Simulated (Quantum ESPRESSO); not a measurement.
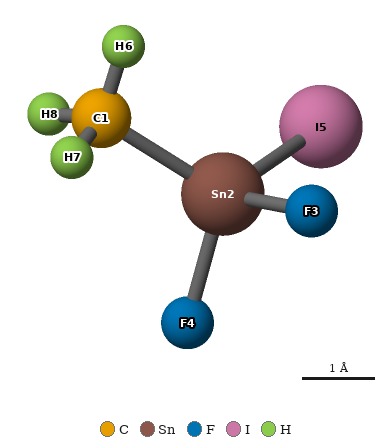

Fig. 1: The structure as given in the input (ball-and-stick view of the molecule without its box, seen at a tilt; atoms are numbered from 1 in the order of the input).

## Run report: SnH₃CIF₂, fields calculation

The run: fields calculation of SnH₃CIF₂ (8 atoms in the cell). Method and program: Kohn-Sham DFT of a periodic cell, PBE, PseudoDojo 0.4.1 SR PBE standard, no spin polarisation (Quantum ESPRESSO 7.5).

**Input**
```
&CONTROL
  calculation = 'scf'
  prefix = 'pwscf'
  outdir = './tmp'
  pseudo_dir = './pseudo'
  tprnfor = .true.
  disk_io = 'low'
/
&SYSTEM
  ibrav = 0
  celldm(1) = 8
  nat = 8
  ntyp = 5
  ecutwfc = 84
  nbnd = 30
  occupations = 'smearing'
  smearing = 'fd'
  degauss = 0.00367493
/
&ELECTRONS
  conv_thr = 1.6d-09
  electron_maxstep = 120
  mixing_beta = 0.5
/
ATOMIC_SPECIES
C     12.0110 C.upf
Sn   118.7100 Sn.upf
F     18.9984 F.upf
I    126.9045 I.upf
H      1.0080 H.upf
CELL_PARAMETERS alat
  3.3070207180951   0.0000000000000   0.0000000000000
  0.0000000000000   3.3070207180951   0.0000000000000
  0.0000000000000   0.0000000000000   3.0708049525169
ATOMIC_POSITIONS crystal
C      0.4219071400    0.4164214300    0.5757230800
Sn     0.5257928600    0.4801785700    0.4800000000
F      0.6484928600    0.4701000000    0.5429461500
F      0.5407785700    0.4060428600    0.3579076900
I      0.5042714300    0.6598285700    0.4224153800
H      0.4176857100    0.4565142900    0.6473230800
H      0.4442428600    0.3431714300    0.5905538500
H      0.3533642900    0.4175000000    0.5362076900
K_POINTS gamma
```

**File pp_density.in**
```
&INPUTPP
  prefix = 'pwscf'
  outdir = './tmp'
  filplot = 'density.dat'
  plot_num = 0
/
&PLOT
  nfile = 1
  filepp(1) = 'density.dat'
  iflag = 3
  output_format = 6
  fileout = 'density.cube'
/
```

**File pp_potential.in**
```
&INPUTPP
  prefix = 'pwscf'
  outdir = './tmp'
  filplot = 'potential.dat'
  plot_num = 11
/
&PLOT
  nfile = 1
  filepp(1) = 'potential.dat'
  iflag = 3
  output_format = 6
  fileout = 'potential.cube'
/
```

**File pp_elf.in**
```
&INPUTPP
  prefix = 'pwscf'
  outdir = './tmp'
  filplot = 'elf.dat'
  plot_num = 8
/
&PLOT
  nfile = 1
  filepp(1) = 'elf.dat'
  iflag = 3
  output_format = 6
  fileout = 'elf.cube'
/
```

**File pp_potential_ks.in**
```
&INPUTPP
  prefix = 'pwscf'
  outdir = './tmp'
  filplot = 'potential_ks.dat'
  plot_num = 1
/
&PLOT
  nfile = 1
  filepp(1) = 'potential_ks.dat'
  iflag = 3
  output_format = 6
  fileout = 'potential_ks.cube'
/
```

Hardware: 1 thread of AMD EPYC (Zen 3), 189 GiB of memory available, shared host.

Command:
```bash
OMP_NUM_THREADS=1 pw.x -in pw.in > pw.out
OMP_NUM_THREADS=1 pp.x -in pp_density.in > pp_density.out
OMP_NUM_THREADS=1 pp.x -in pp_potential.in > pp_potential.out
OMP_NUM_THREADS=1 pp.x -in pp_elf.in > pp_elf.out
OMP_NUM_THREADS=1 pp.x -in pp_potential_ks.in > pp_potential_ks.out
```

**The program's output**
```
This program is part of the open-source Quantum ESPRESSO suite
     for quantum simulation of materials; please cite
         "P. Giannozzi et al., J. Phys.:Condens. Matter 21 395502 (2009);
         "P. Giannozzi et al., J. Phys.:Condens. Matter 29 465901 (2017);
         "P. Giannozzi et al., J. Chem. Phys. 152 154105 (2020);
          URL
     in publications or presentations arising from this work. More details at

     gamma-point specific algorithms are used

     G-vector sticks info
     --------------------
     sticks:   dense  smooth     PW     G-vecs:    dense   smooth      PW
     Sum       18733   18733   4677              1788667  1788667  223723

     Using Slab Decomposition

     bravais-lattice index     =            0
     lattice parameter (alat)  =       8.0000  a.u.
     unit-cell volume          =   17194.7563 (a.u.)^3
     number of atoms/cell      =            8
     number of atomic types    =            5
     number of electrons       =        42.00
     number of Kohn-Sham states=           30
     kinetic-energy cutoff     =      84.0000  Ry
     charge density cutoff     =     336.0000  Ry
     scf convergence threshold =      1.6E-09
     mixing beta               =       0.5000
     number of iterations used =            8  plain     mixing
     Exchange-correlation= PBE
                           (   1   4   3   4   0   0   0)

     celldm(1)=   8.000000  celldm(2)=   0.000000  celldm(3)=   0.000000
     celldm(4)=   0.000000  celldm(5)=   0.000000  celldm(6)=   0.000000

     crystal axes: (cart. coord. in units of alat)
               a(1) = (   3.307021   0.000000   0.000000 )
               a(2) = (   0.000000   3.307021   0.000000 )
               a(3) = (   0.000000   0.000000   3.070805 )

     reciprocal axes: (cart. coord. in units 2 pi/alat)
               b(1) = (  0.302387  0.000000  0.000000 )
               b(2) = (  0.000000  0.302387  0.000000 )
               b(3) = (  0.000000  0.000000  0.325648 )

     PseudoPot. # 1 for C  read from file:
     C.upf
     Pseudo is Norm-conserving + core correction, Zval =  4.0
     Generated using ONCVPSP code by D. R. Hamann
     Using radial grid of 1248 points,  4 beta functions with:
                l(1) =   0
                l(2) =   0
                l(3) =   1
                l(4) =   1

     PseudoPot. # 2 for Sn read from file:
     Sn.upf
     Pseudo is Norm-conserving + core correction, Zval = 14.0
     Generated using ONCVPSP code by D. R. Hamann
     Using radial grid of 1628 points,  6 beta functions with:
                l(1) =   0
                l(2) =   0
                l(3) =   1
                l(4) =   1
                l(5) =   2
                l(6) =   2

     PseudoPot. # 3 for F  read from file:
     F.upf
     Pseudo is Norm-conserving + core correction, Zval =  7.0
     Generated using ONCVPSP code by D. R. Hamann
     Using radial grid of  832 points,  5 beta functions with:
                l(1) =   0
                l(2) =   0
                l(3) =   1
                l(4) =   1
                l(5) =   2

     PseudoPot. # 4 for I  read from file:
     I.upf
     Pseudo is Norm-conserving + core correction, Zval =  7.0
     Generated using ONCVPSP code by D. R. Hamann
     Using radial grid of 1196 points,  6 beta functions with:
                l(1) =   0
                l(2) =   0
                l(3) =   1
                l(4) =   1
                l(5) =   2
                l(6) =   2

     PseudoPot. # 5 for H  read from file:
     H.upf
     Pseudo is Norm-conserving, Zval =  1.0
     Generated using ONCVPSP code by D. R. Hamann
     Using radial grid of 1166 points,  3 beta functions with:
                l(1) =   0
                l(2) =   0
                l(3) =   1

     atomic species   valence    mass     pseudopotential
     C                 4.00    12.01100     C ( 1.00)
     Sn               14.00   118.71000     Sn( 1.00)
     F                 7.00    18.99840     F ( 1.00)
     I                 7.00   126.90450     I ( 1.00)
     H                 1.00     1.00800     H ( 1.00)

     No symmetry found

   Cartesian axes

     site n.     atom                  positions (alat units)
         1        C      tau(   1) = (   1.3952557   1.3771143   1.7679333  )
         2        Sn     tau(   2) = (   1.7388079   1.5879605   1.4739864  )
         3        F      tau(   3) = (   2.1445793   1.5546304   1.6672817  )
         4        F      tau(   4) = (   1.7883659   1.3427922   1.0990647  )
         5        I      tau(   5) = (   1.6676361   2.1820668   1.2971552  )
         6        H      tau(   6) = (   1.3812953   1.5097022   1.9878029  )
         7        H      tau(   7) = (   1.4691203   1.1348750   1.8134757  )
         8        H      tau(   8) = (   1.1685830   1.3806811   1.6465892  )

     number of k points=     1  Fermi-Dirac smearing, width (Ry)=  0.0037
                       cart. coord. in units 2pi/alat
        k(    1) = (   0.0000000   0.0000000   0.0000000), wk =   2.0000000

     Dense  grid:   894334 G-vectors     FFT dimensions: ( 160, 160, 144)

     Initial potential from superposition of free atoms

     starting charge      41.9983, renormalised to      42.0000

     negative rho (up, down):  1.183E-04 0.000E+00
     Starting wfcs are   28 randomized atomic wfcs +    2 random wfcs

     Self-consistent Calculation

     iteration #  1     ecut=    84.00 Ry     beta= 0.50
     Davidson diagonalization with overlap
     ethr =  1.00E-02,  avg # of iterations =  5.0

     negative rho (up, down):  4.691E-05 0.000E+00

     total energy              =    -297.46834133 Ry
     estimated scf accuracy    <       1.19023044 Ry

     iteration #  2     ecut=    84.00 Ry     beta= 0.50
     Davidson diagonalization with overlap
     ethr =  2.83E-03,  avg # of iterations =  2.0

     negative rho (up, down):  2.677E-05 0.000E+00

     total energy              =    -297.76902638 Ry
     estimated scf accuracy    <       0.21588844 Ry

     iteration #  3     ecut=    84.00 Ry     beta= 0.50
     Davidson diagonalization with overlap
     ethr =  5.14E-04,  avg # of iterations =  6.0

     negative rho (up, down):  5.930E-06 0.000E+00

     total energy              =    -297.80079450 Ry
     estimated scf accuracy    <       0.01692034 Ry

     iteration #  4     ecut=    84.00 Ry     beta= 0.50
     Davidson diagonalization with overlap
     ethr =  4.03E-05,  avg # of iterations = 14.0

     negative rho (up, down):  6.681E-07 0.000E+00

     total energy              =    -297.80218756 Ry
     estimated scf accuracy    <       0.00224002 Ry

     iteration #  5     ecut=    84.00 Ry     beta= 0.50
     Davidson diagonalization with overlap
     c_bands:  1 eigenvalues not converged
     ethr =  5.33E-06,  avg # of iterations = 20.0

     negative rho (up, down):  3.485E-07 0.000E+00

     total energy              =    -297.80248824 Ry
     estimated scf accuracy    <       0.00009287 Ry

     iteration #  6     ecut=    84.00 Ry     beta= 0.50
     Davidson diagonalization with overlap
     ethr =  2.21E-07,  avg # of iterations = 10.0

     negative rho (up, down):  8.245E-08 0.000E+00

     total energy              =    -297.80250299 Ry
     estimated scf accuracy    <       0.00001398 Ry

     iteration #  7     ecut=    84.00 Ry     beta= 0.50
     Davidson diagonalization with overlap
     ethr =  3.33E-08,  avg # of iterations =  2.0

     negative rho (up, down):  1.046E-08 0.000E+00

     total energy              =    -297.80250575 Ry
     estimated scf accuracy    <       0.00000230 Ry

     iteration #  8     ecut=    84.00 Ry     beta= 0.50
     Davidson diagonalization with overlap
     ethr =  5.49E-09,  avg # of iterations =  2.0

     total energy              =    -297.80250594 Ry
     estimated scf accuracy    <       0.00000034 Ry

     iteration #  9     ecut=    84.00 Ry     beta= 0.50
     Davidson diagonalization with overlap
     ethr =  8.15E-10,  avg # of iterations =  2.0

     total energy              =    -297.80250603 Ry
     estimated scf accuracy    <       0.00000002 Ry

     iteration # 10     ecut=    84.00 Ry     beta= 0.50
     Davidson diagonalization with overlap
     ethr =  5.68E-11,  avg # of iterations =  2.0

     total energy              =    -297.80250603 Ry
     estimated scf accuracy    <          1.7E-09 Ry

     iteration # 11     ecut=    84.00 Ry     beta= 0.50
     Davidson diagonalization with overlap
     ethr =  3.97E-12,  avg # of iterations =  2.0

     End of self-consistent calculation

          k = 0.0000 0.0000 0.0000 (111862 PWs)   bands (ev):

   -28.7821 -28.4748 -26.7531 -26.6603 -26.6465 -26.2655 -25.6256 -17.8392
   -17.2786 -12.4601 -10.7125 -10.6818  -9.8214  -9.4389  -9.3173  -8.6908
    -8.5823  -8.5191  -7.6708  -6.6780  -6.6494  -2.6136  -0.5903  -0.3930
    -0.3045   0.2222   0.6005   0.6919   0.8398   0.8709

     the Fermi energy is    -4.3765 ev

!    total energy              =    -297.80250603 Ry
     estimated scf accuracy    <          1.2E-10 Ry
     smearing contrib. (-TS)   =      -0.00000000 Ry
     internal energy E=F+TS    =    -297.80250603 Ry

     The total energy is F=E-TS. E is the sum of the following terms:
     one-electron contribution =    -660.01747865 Ry
     hartree contribution      =     337.35679280 Ry
     xc contribution           =     -80.59318826 Ry
     ewald contribution        =     105.45136808 Ry

     convergence has been achieved in  11 iterations

     Forces acting on atoms (cartesian axes, Ry/au):

     atom    1 type  1   force =    -0.00699297   -0.00492947    0.00614572
     atom    2 type  2   force =    -0.02290497    0.01421020    0.00935679
     atom    3 type  3   force =     0.03146212   -0.00302542    0.01488624
     atom    4 type  3   force =     0.00395650   -0.01942816   -0.02897767
     atom    5 type  4   force =    -0.00175481    0.01551918   -0.00471201
     atom    6 type  5   force =    -0.00026307    0.00300377    0.00498322
     atom    7 type  5   force =     0.00164683   -0.00546344    0.00109524
     atom    8 type  5   force =    -0.00514963    0.00011335   -0.00277753

     Total force =     0.061209     Total SCF correction =     0.000005

=------------------------------------------------------------------------------=
   JOB DONE.
=------------------------------------------------------------------------------=
```

**File pp_potential.out**
```
This program is part of the open-source Quantum ESPRESSO suite
     for quantum simulation of materials; please cite
         "P. Giannozzi et al., J. Phys.:Condens. Matter 21 395502 (2009);
         "P. Giannozzi et al., J. Phys.:Condens. Matter 29 465901 (2017);
         "P. Giannozzi et al., J. Chem. Phys. 152 154105 (2020);
          URL
     in publications or presentations arising from this work. More details at

     ./tmp/pwscf.save/

     IMPORTANT: XC functional enforced from input :
     Exchange-correlation= PBE
                           (   1   4   3   4   0   0   0)
     Any further DFT definition will be discarded
     Please, verify this is what you really want

     G-vector sticks info
     --------------------
     sticks:   dense  smooth     PW     G-vecs:    dense   smooth      PW
     Sum       18733   18733   4677              1788667  1788667  223723

     Using Slab Decomposition

     Calling punch_plot, plot_num =  11
     Writing data to file  potential.dat
     Reading data from file  potential.dat

     Writing data to be plotted to file potential.cube
     Plot Type: 3D                     Output format: Gaussian cube

=------------------------------------------------------------------------------=
   JOB DONE.
=------------------------------------------------------------------------------=
```

**File pp_elf.out**
```
This program is part of the open-source Quantum ESPRESSO suite
     for quantum simulation of materials; please cite
         "P. Giannozzi et al., J. Phys.:Condens. Matter 21 395502 (2009);
         "P. Giannozzi et al., J. Phys.:Condens. Matter 29 465901 (2017);
         "P. Giannozzi et al., J. Chem. Phys. 152 154105 (2020);
          URL
     in publications or presentations arising from this work. More details at

     ./tmp/pwscf.save/

     IMPORTANT: XC functional enforced from input :
     Exchange-correlation= PBE
                           (   1   4   3   4   0   0   0)
     Any further DFT definition will be discarded
     Please, verify this is what you really want

     G-vector sticks info
     --------------------
     sticks:   dense  smooth     PW     G-vecs:    dense   smooth      PW
     Sum       18733   18733   4677              1788667  1788667  223723

     Using Slab Decomposition

     Calling punch_plot, plot_num =   8
     Message from routine do_elf_kin:
     elf/kin + US not fully implemented
     Writing data to file  elf.dat
     Reading data from file  elf.dat

     Writing data to be plotted to file elf.cube
     Plot Type: 3D                     Output format: Gaussian cube

=------------------------------------------------------------------------------=
   JOB DONE.
=------------------------------------------------------------------------------=
```

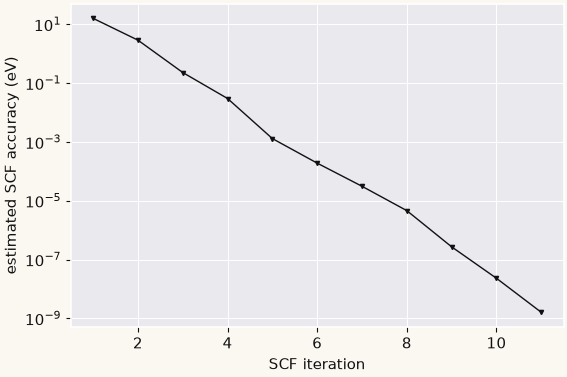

Fig. 2: Convergence of the self-consistent field: estimated SCF accuracy against the iteration. The field takes 11 iterations in all.

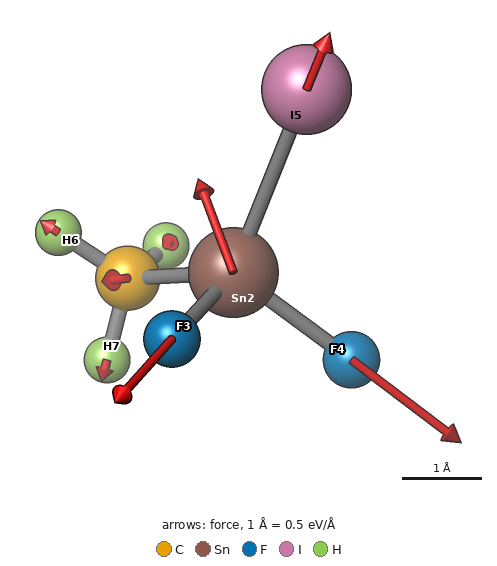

Fig. 3: Forces on the atoms as red arrows (ball-and-stick view of the molecule without its box, seen at a tilt; atoms are numbered from 1 in the order of the input). The largest act on F3, F4 (0.90 eV/Å); Sn2 (0.73 eV/Å); I5 (0.42 eV/Å); C1 (0.27 eV/Å). The geometry is not a stationary point of this energy.

**Key numbers**

```json
{"quantity": "outcome", "value": "converged"}
{"quantity": "electrons treated", "value": "42"}
{"quantity": "free energy", "value": "−4051.8095 eV"}
{"quantity": "Fermi energy of the self-consistent step", "value": "−4.377 eV"}
{"quantity": "gap on the k-point mesh", "value": "4.04 eV"}
{"quantity": "dipole moment", "value": "3.80 Debye"}
{"quantity": "largest force (length of the vector)", "value": "0.903 eV/Å"}
{"quantity": "wall time", "value": "6.3 min"}
{"quantity": "peak memory", "value": "1.4 GiB"}
```

**Remarks**

Notes on the run: negative rho.
